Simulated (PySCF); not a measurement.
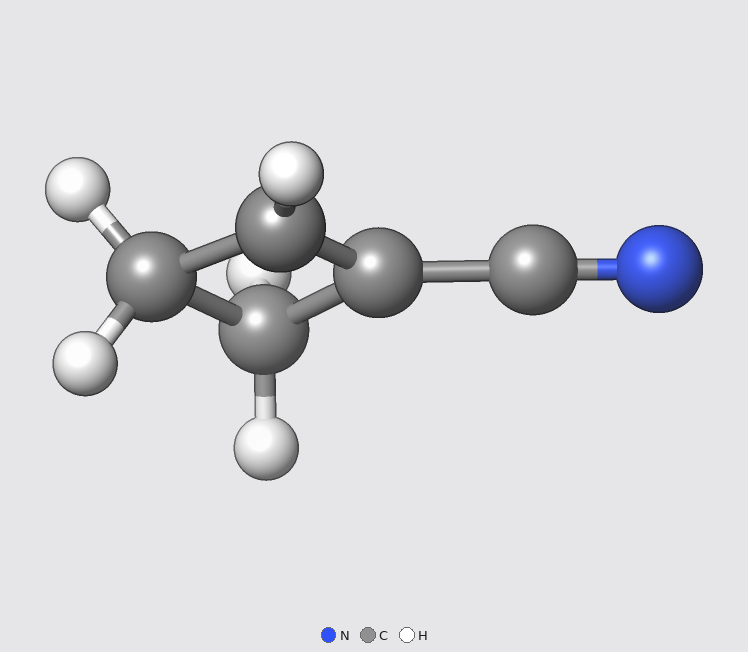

(Drawn from a calculation with PySCF.)

Rendered structure (ball-and-stick style). Every bond is drawn as one stick, whatever its order.

**What is the molecular formula?**

C₅H₅N, 11 atoms: 5 carbon, 5 hydrogen and 1 nitrogen.

**How many bonds of each kind are drawn?**

5 C–C, 5 C–H, 1 C–N.

**Does it have rings?**

Independent rings (smallest set): 1 of 4 members.

Time and hardware: the PBE0-D3(BJ)/def2-SVP geometry optimisation behind this (11 atoms in its input) needed 10 s (wall time) on one thread (processor not recorded).
